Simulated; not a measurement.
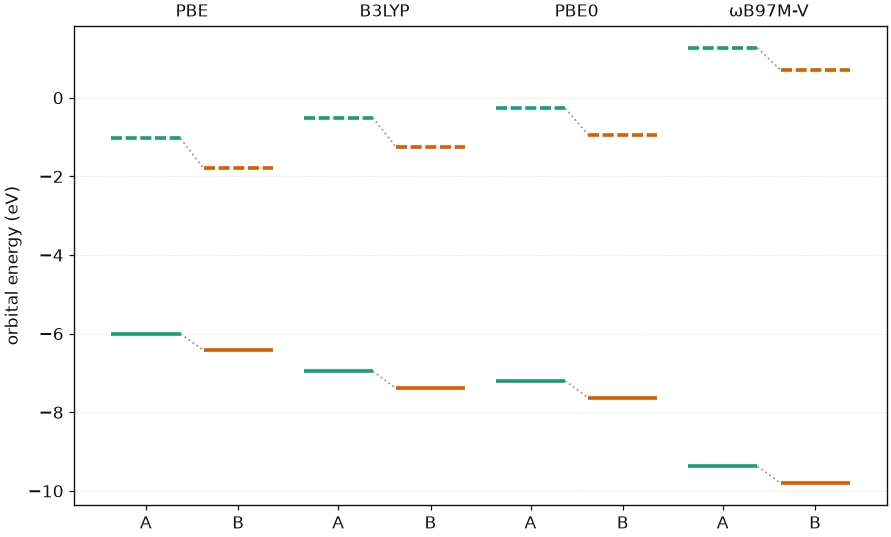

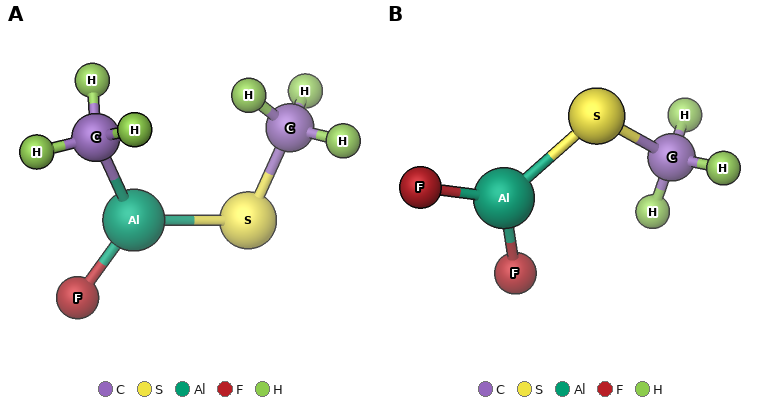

One change: A, C₂H₆AlFS (SMILES C[S][Al]([CH3])[F]), becomes B, CH₃AlF₂S (SMILES C[S][Al]([F])[F]). CH₃ on Al is replaced by F. HOMO (solid) and LUMO (dashed) computed in def2-TZVPP at PBE0-D4/def2-TZVP geometries, both minima by their frequencies, gas phase. Empty levels above zero depend strongly on the basis.

Q: What does the change do to HOMO and LUMO?

A: PBE: the HOMO falls by 0.41 eV, the LUMO falls by 0.76 eV, and the separation goes from 4.97 to 4.62 eV. B3LYP: the HOMO falls by 0.43 eV, the LUMO falls by 0.75 eV, and the separation goes from 6.45 to 6.14 eV. PBE0: the HOMO falls by 0.44 eV, the LUMO falls by 0.67 eV, and the separation goes from 6.93 to 6.70 eV. ωB97M-V: the HOMO falls by 0.43 eV, the LUMO falls by 0.56 eV, and the separation goes from 10.65 to 10.51 eV.

Q: Do the functionals agree on the effect?

A: They agree on the direction for both levels; the HOMO shift lies between −0.44 and −0.41 eV and the LUMO shift between −0.76 and −0.56 eV, while the separations themselves differ by up to 5.9 eV between functionals.

Caveats: one conformer of each flexible molecule.
